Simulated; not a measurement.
## C2H8ClGa: molecular dynamics (part 1 of 4)

System: C2H8ClGa.
Method: RHF/def2-mTZVP.

It belongs to a series of runs on one base structure; here: dynamics from the highest image of the converged band. Figures and captions count atoms from 1; the log counts them from 0 in places.

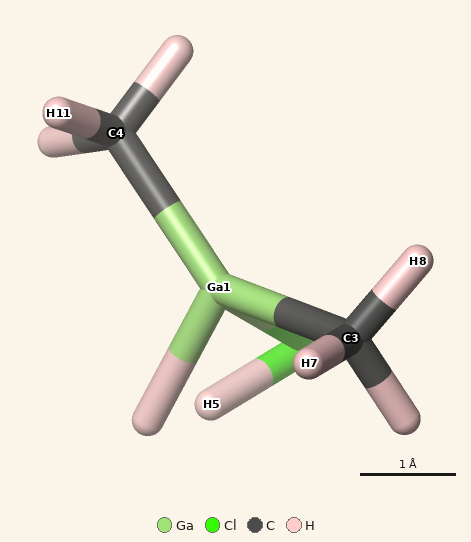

*The input geometry (stick view, seen at a tilt; atoms are numbered from 1 in the order of the input). Sticks mark near contacts.*

Bond lengths as drawn: Cl–Ga 2.68 Å, Cl–H 1.52 Å, C–Ga 1.97 Å, C–H 1.08 Å and Ga–H 1.74 Å.

Input:
```yaml
crystal:
  periodic: [false, false, false]
  atoms:
    - { symbol: Ga, position_ang: [0.188185, -0.065215, 0.044983] }
    - { symbol: Cl, position_ang: [-0.944034, -2.442525, 0.523895] }
    - { symbol: C, position_ang: [0.163315, 0.155938, -1.916885] }
    - { symbol: C, position_ang: [-0.351275, 1.072583, 1.565759] }
    - { symbol: H, position_ang: [0.498764, -1.958652, 0.588281] }
    - { symbol: H, position_ang: [1.342771, -1.272592, 0.519941] }
    - { symbol: H, position_ang: [0.982133, 0.790461, -2.239483] }
    - { symbol: H, position_ang: [-0.759935, 0.61746, -2.245704] }
    - { symbol: H, position_ang: [0.26288, -0.797518, -2.418504] }
    - { symbol: H, position_ang: [-0.194457, 0.572068, 2.511894] }
    - { symbol: H, position_ang: [0.213173, 1.998647, 1.574652] }
    - { symbol: H, position_ang: [-1.401521, 1.329344, 1.491169] }
basis:
  gaussian: { orbitals: def2-mTZVP }
hamiltonian:
  xc: hf
md:
  timestep: 0.5
  n_steps: 200
  ensemble: nve
  temperature: 100.0
  initial_velocities: maxwell_boltzmann
  seed: 5760
```

Machine: 2 threads of Arm Neoverse V1, 24 GiB of memory available, shared host.

Command:
```bash
dft run input.yaml --threads 2 --pin off --max-ram 3072MiB --backend cpu --events-out ev --progress --plain --runs-dir out
```

What the program printed:
```
Engine: dft, aarch64-unknown-linux-gnu
Functional definition: HF
  exchange = exact_x
  correlation = 0
1226 factors; integrals over basis functions are off by at most 6.9e-4 eV
mean field evaluation 1: about -67021.6182 eV, gradient 3.6e1 eV
mean field evaluation 2: about -67021.7237 eV, gradient 3.6e1 eV
mean field evaluation 4: about -67025.0525 eV, gradient 3.9e0 eV
mean field evaluation 8: about -67025.0926 eV, gradient 2.0e-1 eV
mean field -67025.09279529 eV, -2463.1267289872 hartree, gradient 2.0e-5 eV, S^2 0.000000; 0 other end points of the search recorded, 0 dependent functions left out
the calculation of the forces begins
reference -67025.09279529 eV, -2463.1267289872 hartree; 34, 34 occupied and 86, 86 virtual orbitals, 1226 factors
md step     0: t =     0.00 fs  T =   100.0 K  F+E_penalty+E_count = -67025.09279529 eV  E_kin = 0.129260 eV  conserved = -67024.96353529 eV  (35 SCF iters)
these checks for a lower state are left out or cut short: starts, cluster_reference, orbital_swaps, neighbouring_geometries, increment
1226 factors; integrals over basis functions are off by at most 6.8e-4 eV
mean field evaluation 16: about -67025.0885 eV, gradient 2.9e-3 eV
mean field -67025.08848682 eV, -2463.1265706538 hartree, gradient 2.5e-5 eV, S^2 0.000000; 0 other end points of the search recorded, 0 dependent functions left out
the calculation of the forces begins
reference -67025.08848682 eV, -2463.1265706538 hartree; 34, 34 occupied and 86, 86 virtual orbitals, 1226 factors
md step     1: t =     0.50 fs  T =    96.7 K  F+E_penalty+E_count = -67025.08848682 eV  E_kin = 0.125056 eV  conserved = -67024.96343041 eV  (27 SCF iters)
[... from here on the SCF iterations and repeated set-up lines of each step are left out, up to the last step ...]
md step     2: t =     1.00 fs  T =    88.2 K  F+E_penalty+E_count = -67025.07715654 eV  E_kin = 0.113963 eV  conserved = -67024.96319397 eV  (27 SCF iters)
md step     3: t =     1.50 fs  T =    77.0 K  F+E_penalty+E_count = -67025.06245304 eV  E_kin = 0.099543 eV  conserved = -67024.96290958 eV  (28 SCF iters)
md step     4: t =     2.00 fs  T =    66.6 K  F+E_penalty+E_count = -67025.04880505 eV  E_kin = 0.086135 eV  conserved = -67024.96267036 eV  (27 SCF iters)
md step     5: t =     2.50 fs  T =    59.9 K  F+E_penalty+E_count = -67025.03995653 eV  E_kin = 0.077407 eV  conserved = -67024.96254985 eV  (27 SCF iters)
md step     6: t =     3.00 fs  T =    58.2 K  F+E_penalty+E_count = -67025.03780526 eV  E_kin = 0.075226 eV  conserved = -67024.96257950 eV  (27 SCF iters)
md step     7: t =     3.50 fs  T =    61.2 K  F+E_penalty+E_count = -67025.04189973 eV  E_kin = 0.079159 eV  conserved = -67024.96274118 eV  (27 SCF iters)
md step     8: t =     4.00 fs  T =    67.1 K  F+E_penalty+E_count = -67025.04971665 eV  E_kin = 0.086740 eV  conserved = -67024.96297658 eV  (27 SCF iters)
md step     9: t =     4.50 fs  T =    73.0 K  F+E_penalty+E_count = -67025.05757414 eV  E_kin = 0.094366 eV  conserved = -67024.96320852 eV  (28 SCF iters)
md step    10: t =     5.00 fs  T =    76.2 K  F+E_penalty+E_count = -67025.06185680 eV  E_kin = 0.098495 eV  conserved = -67024.96336225 eV  (27 SCF iters)
md step    11: t =     5.50 fs  T =    74.9 K  F+E_penalty+E_count = -67025.06020717 eV  E_kin = 0.096824 eV  conserved = -67024.96338298 eV  (28 SCF iters)
md step    12: t =     6.00 fs  T =    69.0 K  F+E_penalty+E_count = -67025.05238971 eV  E_kin = 0.089139 eV  conserved = -67024.96325076 eV  (28 SCF iters)
md step    13: t =     6.50 fs  T =    60.0 K  F+E_penalty+E_count = -67025.04057686 eV  E_kin = 0.077582 eV  conserved = -67024.96299519 eV  (29 SCF iters)
md step    14: t =     7.00 fs  T =    51.2 K  F+E_penalty+E_count = -67025.02884228 eV  E_kin = 0.066142 eV  conserved = -67024.96270022 eV  (29 SCF iters)
md step    15: t =     7.50 fs  T =    45.9 K  F+E_penalty+E_count = -67025.02182121 eV  E_kin = 0.059339 eV  conserved = -67024.96248267 eV  (28 SCF iters)
md step    16: t =     8.00 fs  T =    46.8 K  F+E_penalty+E_count = -67025.02289775 eV  E_kin = 0.060457 eV  conserved = -67024.96244113 eV  (27 SCF iters)
md step    17: t =     8.50 fs  T =    54.2 K  F+E_penalty+E_count = -67025.03270852 eV  E_kin = 0.070109 eV  conserved = -67024.96259907 eV  (28 SCF iters)
md step    18: t =     9.00 fs  T =    66.5 K  F+E_penalty+E_count = -67025.04879682 eV  E_kin = 0.085910 eV  conserved = -67024.96288662 eV  (29 SCF iters)
md step    19: t =     9.50 fs  T =    80.1 K  F+E_penalty+E_count = -67025.06668336 eV  E_kin = 0.103507 eV  conserved = -67024.96317642 eV  (28 SCF iters)
md step    20: t =    10.00 fs  T =    91.7 K  F+E_penalty+E_count = -67025.08181989 eV  E_kin = 0.118472 eV  conserved = -67024.96334756 eV  (28 SCF iters)
md step    21: t =    10.50 fs  T =    99.1 K  F+E_penalty+E_count = -67025.09147165 eV  E_kin = 0.128137 eV  conserved = -67024.96333466 eV  (28 SCF iters)
md step    22: t =    11.00 fs  T =   102.6 K  F+E_penalty+E_count = -67025.09576580 eV  E_kin = 0.132623 eV  conserved = -67024.96314313 eV  (34 SCF iters)
md step    23: t =    11.50 fs  T =   104.3 K  F+E_penalty+E_count = -67025.09764026 eV  E_kin = 0.134803 eV  conserved = -67024.96283774 eV  (35 SCF iters)
md step    24: t =    12.00 fs  T =   107.8 K  F+E_penalty+E_count = -67025.10185251 eV  E_kin = 0.139335 eV  conserved = -67024.96251790 eV  (36 SCF iters)
md step    25: t =    12.50 fs  T =   116.9 K  F+E_penalty+E_count = -67025.11343522 eV  E_kin = 0.151146 eV  conserved = -67024.96228877 eV  (34 SCF iters)
md step    26: t =    13.00 fs  T =   134.5 K  F+E_penalty+E_count = -67025.13606281 eV  E_kin = 0.173829 eV  conserved = -67024.96223426 eV  (35 SCF iters)
md step    27: t =    13.50 fs  T =   161.2 K  F+E_penalty+E_count = -67025.17076308 eV  E_kin = 0.208364 eV  conserved = -67024.96239874 eV  (34 SCF iters)
md step    28: t =    14.00 fs  T =   195.3 K  F+E_penalty+E_count = -67025.21527565 eV  E_kin = 0.252497 eV  conserved = -67024.96277830 eV  (34 SCF iters)
md step    29: t =    14.50 fs  T =   232.8 K  F+E_penalty+E_count = -67025.26420897 eV  E_kin = 0.300897 eV  conserved = -67024.96331163 eV  (34 SCF iters)
md step    30: t =    15.00 fs  T =   267.9 K  F+E_penalty+E_count = -67025.31013417 eV  E_kin = 0.346276 eV  conserved = -67024.96385768 eV  (33 SCF iters)
md step    31: t =    15.50 fs  T =   295.3 K  F+E_penalty+E_count = -67025.34589784 eV  E_kin = 0.381722 eV  conserved = -67024.96417602 eV  (34 SCF iters)
md step    32: t =    16.00 fs  T =   312.8 K  F+E_penalty+E_count = -67025.36827561 eV  E_kin = 0.404283 eV  conserved = -67024.96399295 eV  (33 SCF iters)
md step    33: t =    16.50 fs  T =   323.8 K  F+E_penalty+E_count = -67025.38173869 eV  E_kin = 0.418492 eV  conserved = -67024.96324654 eV  (34 SCF iters)
md step    34: t =    17.00 fs  T =   337.6 K  F+E_penalty+E_count = -67025.39872230 eV  E_kin = 0.436365 eV  conserved = -67024.96235726 eV  (33 SCF iters)
md step    35: t =    17.50 fs  T =   364.3 K  F+E_penalty+E_count = -67025.43299059 eV  E_kin = 0.470957 eV  conserved = -67024.96203378 eV  (28 SCF iters)
md step    36: t =    18.00 fs  T =   407.6 K  F+E_penalty+E_count = -67025.48941419 eV  E_kin = 0.526858 eV  conserved = -67024.96255600 eV  (28 SCF iters)
md step    37: t =    18.50 fs  T =   461.5 K  F+E_penalty+E_count = -67025.56005862 eV  E_kin = 0.596584 eV  conserved = -67024.96347507 eV  (35 SCF iters)
md step    38: t =    19.00 fs  T =   515.6 K  F+E_penalty+E_count = -67025.63060943 eV  E_kin = 0.666444 eV  conserved = -67024.96416579 eV  (34 SCF iters)
md step    39: t =    19.50 fs  T =   561.2 K  F+E_penalty+E_count = -67025.68972237 eV  E_kin = 0.725361 eV  conserved = -67024.96436159 eV  (35 SCF iters)
md step    40: t =    20.00 fs  T =   595.2 K  F+E_penalty+E_count = -67025.73352810 eV  E_kin = 0.769391 eV  conserved = -67024.96413683 eV  (35 SCF iters)
md step    41: t =    20.50 fs  T =   619.9 K  F+E_penalty+E_count = -67025.76491020 eV  E_kin = 0.801229 eV  conserved = -67024.96368156 eV  (35 SCF iters)
md step    42: t =    21.00 fs  T =   640.1 K  F+E_penalty+E_count = -67025.79064225 eV  E_kin = 0.827457 eV  conserved = -67024.96318539 eV  (35 SCF iters)
md step    43: t =    21.50 fs  T =   661.8 K  F+E_penalty+E_count = -67025.81830092 eV  E_kin = 0.855474 eV  conserved = -67024.96282664 eV  (35 SCF iters)
md step    44: t =    22.00 fs  T =   689.0 K  F+E_penalty+E_count = -67025.85335478 eV  E_kin = 0.890584 eV  conserved = -67024.96277046 eV  (35 SCF iters)
md step    45: t =    22.50 fs  T =   722.2 K  F+E_penalty+E_count = -67025.89660482 eV  E_kin = 0.933487 eV  conserved = -67024.96311738 eV  (35 SCF iters)
md step    46: t =    23.00 fs  T =   757.4 K  F+E_penalty+E_count = -67025.94284001 eV  E_kin = 0.979052 eV  conserved = -67024.96378758 eV  (36 SCF iters)
md step    47: t =    23.50 fs  T =   787.6 K  F+E_penalty+E_count = -67025.98244865 eV  E_kin = 1.018054 eV  conserved = -67024.96439503 eV  (34 SCF iters)
md step    48: t =    24.00 fs  T =   807.1 K  F+E_penalty+E_count = -67026.00756187 eV  E_kin = 1.043230 eV  conserved = -67024.96433194 eV  (35 SCF iters)
md step    49: t =    24.50 fs  T =   818.0 K  F+E_penalty+E_count = -67026.02076420 eV  E_kin = 1.057401 eV  conserved = -67024.96336336 eV  (35 SCF iters)
md step    50: t =    25.00 fs  T =   831.7 K  F+E_penalty+E_count = -67026.03734476 eV  E_kin = 1.074996 eV  conserved = -67024.96234832 eV  (36 SCF iters)
md step    51: t =    25.50 fs  T =   858.4 K  F+E_penalty+E_count = -67026.07210411 eV  E_kin = 1.109518 eV  conserved = -67024.96258640 eV  (35 SCF iters)
md step    52: t =    26.00 fs  T =   895.3 K  F+E_penalty+E_count = -67026.12128968 eV  E_kin = 1.157313 eV  conserved = -67024.96397701 eV  (36 SCF iters)
md step    53: t =    26.50 fs  T =   927.7 K  F+E_penalty+E_count = -67026.16418526 eV  E_kin = 1.199105 eV  conserved = -67024.96508007 eV  (35 SCF iters)
md step    54: t =    27.00 fs  T =   942.7 K  F+E_penalty+E_count = -67026.18348486 eV  E_kin = 1.218487 eV  conserved = -67024.96499793 eV  (35 SCF iters)
md step    55: t =    27.50 fs  T =   940.1 K  F+E_penalty+E_count = -67026.17916593 eV  E_kin = 1.215160 eV  conserved = -67024.96400642 eV  (36 SCF iters)
md step    56: t =    28.00 fs  T =   930.4 K  F+E_penalty+E_count = -67026.16549362 eV  E_kin = 1.202660 eV  conserved = -67024.96283389 eV  (35 SCF iters)
md step    57: t =    28.50 fs  T =   927.0 K  F+E_penalty+E_count = -67026.16025323 eV  E_kin = 1.198201 eV  conserved = -67024.96205241 eV  (28 SCF iters)
md step    58: t =    29.00 fs  T =   938.9 K  F+E_penalty+E_count = -67026.17558765 eV  E_kin = 1.213656 eV  conserved = -67024.96193202 eV  (28 SCF iters)
md step    59: t =    29.50 fs  T =   967.7 K  F+E_penalty+E_count = -67026.21338696 eV  E_kin = 1.250897 eV  conserved = -67024.96249044 eV  (27 SCF iters)
md step    60: t =    30.00 fs  T =  1006.7 K  F+E_penalty+E_count = -67026.26485634 eV  E_kin = 1.301309 eV  conserved = -67024.96354777 eV  (35 SCF iters)
md step    61: t =    30.50 fs  T =  1043.5 K  F+E_penalty+E_count = -67026.31353486 eV  E_kin = 1.348818 eV  conserved = -67024.96471705 eV  (35 SCF iters)
md step    62: t =    31.00 fs  T =  1064.9 K  F+E_penalty+E_count = -67026.34180302 eV  E_kin = 1.376434 eV  conserved = -67024.96536857 eV  (34 SCF iters)
md step    63: t =    31.50 fs  T =  1064.6 K  F+E_penalty+E_count = -67026.34087875 eV  E_kin = 1.376047 eV  conserved = -67024.96483172 eV  (35 SCF iters)
md step    64: t =    32.00 fs  T =  1050.0 K  F+E_penalty+E_count = -67026.32034530 eV  E_kin = 1.357197 eV  conserved = -67024.96314790 eV  (34 SCF iters)
md step    65: t =    32.50 fs  T =  1040.1 K  F+E_penalty+E_count = -67026.30607735 eV  E_kin = 1.344389 eV  conserved = -67024.96168793 eV  (27 SCF iters)
md step    66: t =    33.00 fs  T =  1050.4 K  F+E_penalty+E_count = -67026.31970995 eV  E_kin = 1.357804 eV  conserved = -67024.96190577 eV  (28 SCF iters)
md step    67: t =    33.50 fs  T =  1079.2 K  F+E_penalty+E_count = -67026.35829746 eV  E_kin = 1.394948 eV  conserved = -67024.96334969 eV  (34 SCF iters)
md step    68: t =    34.00 fs  T =  1110.9 K  F+E_penalty+E_count = -67026.40037839 eV  E_kin = 1.435952 eV  conserved = -67024.96442663 eV  (37 SCF iters)
md step    69: t =    34.50 fs  T =  1132.7 K  F+E_penalty+E_count = -67026.42862552 eV  E_kin = 1.464175 eV  conserved = -67024.96445056 eV  (33 SCF iters)
md step    70: t =    35.00 fs  T =  1142.9 K  F+E_penalty+E_count = -67026.44111664 eV  E_kin = 1.477299 eV  conserved = -67024.96381732 eV  (33 SCF iters)
md step    71: t =    35.50 fs  T =  1147.7 K  F+E_penalty+E_count = -67026.44663070 eV  E_kin = 1.483507 eV  conserved = -67024.96312348 eV  (35 SCF iters)
md step    72: t =    36.00 fs  T =  1155.0 K  F+E_penalty+E_count = -67026.45570318 eV  E_kin = 1.492990 eV  conserved = -67024.96271303 eV  (35 SCF iters)
md step    73: t =    36.50 fs  T =  1169.9 K  F+E_penalty+E_count = -67026.47484687 eV  E_kin = 1.512151 eV  conserved = -67024.96269623 eV  (35 SCF iters)
md step    74: t =    37.00 fs  T =  1192.4 K  F+E_penalty+E_count = -67026.50441904 eV  E_kin = 1.541354 eV  conserved = -67024.96306465 eV  (35 SCF iters)
md step    75: t =    37.50 fs  T =  1218.5 K  F+E_penalty+E_count = -67026.53869669 eV  E_kin = 1.574982 eV  conserved = -67024.96371444 eV  (34 SCF iters)
md step    76: t =    38.00 fs  T =  1240.5 K  F+E_penalty+E_count = -67026.56782871 eV  E_kin = 1.603472 eV  conserved = -67024.96435648 eV  (34 SCF iters)
md step    77: t =    38.50 fs  T =  1252.0 K  F+E_penalty+E_count = -67026.58280614 eV  E_kin = 1.618356 eV  conserved = -67024.96445045 eV  (35 SCF iters)
md step    78: t =    39.00 fs  T =  1253.4 K  F+E_penalty+E_count = -67026.58373528 eV  E_kin = 1.620197 eV  conserved = -67024.96353842 eV  (34 SCF iters)
md step    79: t =    39.50 fs  T =  1256.0 K  F+E_penalty+E_count = -67026.58562096 eV  E_kin = 1.623508 eV  conserved = -67024.96211251 eV  (34 SCF iters)
md step    80: t =    40.00 fs  T =  1275.0 K  F+E_penalty+E_count = -67026.60976152 eV  E_kin = 1.648038 eV  conserved = -67024.96172350 eV  (27 SCF iters)
md step    81: t =    40.50 fs  T =  1314.0 K  F+E_penalty+E_count = -67026.66150506 eV  E_kin = 1.698443 eV  conserved = -67024.96306230 eV  (34 SCF iters)
md step    82: t =    41.00 fs  T =  1358.6 K  F+E_penalty+E_count = -67026.72096458 eV  E_kin = 1.756173 eV  conserved = -67024.96479129 eV  (33 SCF iters)
md step    83: t =    41.50 fs  T =  1389.7 K  F+E_penalty+E_count = -67026.76168955 eV  E_kin = 1.796294 eV  conserved = -67024.96539549 eV  (34 SCF iters)
md step    84: t =    42.00 fs  T =  1399.0 K  F+E_penalty+E_count = -67026.77302568 eV  E_kin = 1.808291 eV  conserved = -67024.96473498 eV  (34 SCF iters)
md step    85: t =    42.50 fs  T =  1392.7 K  F+E_penalty+E_count = -67026.76368099 eV  E_kin = 1.800159 eV  conserved = -67024.96352210 eV  (33 SCF iters)
md step    86: t =    43.00 fs  T =  1384.3 K  F+E_penalty+E_count = -67026.75176853 eV  E_kin = 1.789322 eV  conserved = -67024.96244622 eV  (35 SCF iters)
md step    87: t =    43.50 fs  T =  1386.4 K  F+E_penalty+E_count = -67026.75396965 eV  E_kin = 1.792070 eV  conserved = -67024.96189954 eV  (27 SCF iters)
md step    88: t =    44.00 fs  T =  1405.6 K  F+E_penalty+E_count = -67026.77888787 eV  E_kin = 1.816854 eV  conserved = -67024.96203393 eV  (27 SCF iters)
md step    89: t =    44.50 fs  T =  1440.2 K  F+E_penalty+E_count = -67026.82437877 eV  E_kin = 1.861558 eV  conserved = -67024.96282045 eV  (35 SCF iters)
md step    90: t =    45.00 fs  T =  1480.8 K  F+E_penalty+E_count = -67026.87814510 eV  E_kin = 1.914138 eV  conserved = -67024.96400661 eV  (35 SCF iters)
md step    91: t =    45.50 fs  T =  1514.1 K  F+E_penalty+E_count = -67026.92216858 eV  E_kin = 1.957147 eV  conserved = -67024.96502157 eV  (36 SCF iters)
md step    92: t =    46.00 fs  T =  1529.4 K  F+E_penalty+E_count = -67026.94196648 eV  E_kin = 1.976888 eV  conserved = -67024.96507851 eV  (34 SCF iters)
md step    93: t =    46.50 fs  T =  1527.4 K  F+E_penalty+E_count = -67026.93818686 eV  E_kin = 1.974326 eV  conserved = -67024.96386118 eV  (34 SCF iters)
md step    94: t =    47.00 fs  T =  1522.2 K  F+E_penalty+E_count = -67026.92994205 eV  E_kin = 1.967542 eV  conserved = -67024.96240000 eV  (34 SCF iters)
md step    95: t =    47.50 fs  T =  1529.2 K  F+E_penalty+E_count = -67026.93892384 eV  E_kin = 1.976622 eV  conserved = -67024.96230223 eV  (34 SCF iters)
md step    96: t =    48.00 fs  T =  1549.9 K  F+E_penalty+E_count = -67026.96686865 eV  E_kin = 2.003338 eV  conserved = -67024.96353059 eV  (34 SCF iters)
md step    97: t =    48.50 fs  T =  1571.5 K  F+E_penalty+E_count = -67026.99592281 eV  E_kin = 2.031385 eV  conserved = -67024.96453791 eV  (33 SCF iters)
md step    98: t =    49.00 fs  T =  1582.7 K  F+E_penalty+E_count = -67027.01022999 eV  E_kin = 2.045755 eV  conserved = -67024.96447457 eV  (33 SCF iters)
md step    99: t =    49.50 fs  T =  1582.5 K  F+E_penalty+E_count = -67027.00927227 eV  E_kin = 2.045545 eV  conserved = -67024.96372759 eV  (34 SCF iters)
md step   100: t =    50.00 fs  T =  1578.6 K  F+E_penalty+E_count = -67027.00346900 eV  E_kin = 2.040485 eV  conserved = -67024.96298411 eV  (33 SCF iters)
md step   101: t =    50.50 fs  T =  1579.3 K  F+E_penalty+E_count = -67027.00404011 eV  E_kin = 2.041411 eV  conserved = -67024.96262954 eV  (33 SCF iters)
md step   102: t =    51.00 fs  T =  1588.9 K  F+E_penalty+E_count = -67027.01657332 eV  E_kin = 2.053824 eV  conserved = -67024.96274920 eV  (33 SCF iters)
md step   103: t =    51.50 fs  T =  1606.0 K  F+E_penalty+E_count = -67027.03920278 eV  E_kin = 2.075914 eV  conserved = -67024.96328889 eV  (33 SCF iters)
md step   104: t =    52.00 fs  T =  1624.1 K  F+E_penalty+E_count = -67027.06336483 eV  E_kin = 2.099254 eV  conserved = -67024.96411118 eV  (34 SCF iters)
md step   105: t =    52.50 fs  T =  1633.5 K  F+E_penalty+E_count = -67027.07630979 eV  E_kin = 2.111402 eV  conserved = -67024.96490738 eV  (34 SCF iters)
```

Timing: the run behind this (12 atoms in its input) took 6.9 min (wall time) on 2 threads of Arm Neoverse V1. The machine was shared, and the program was a development build.
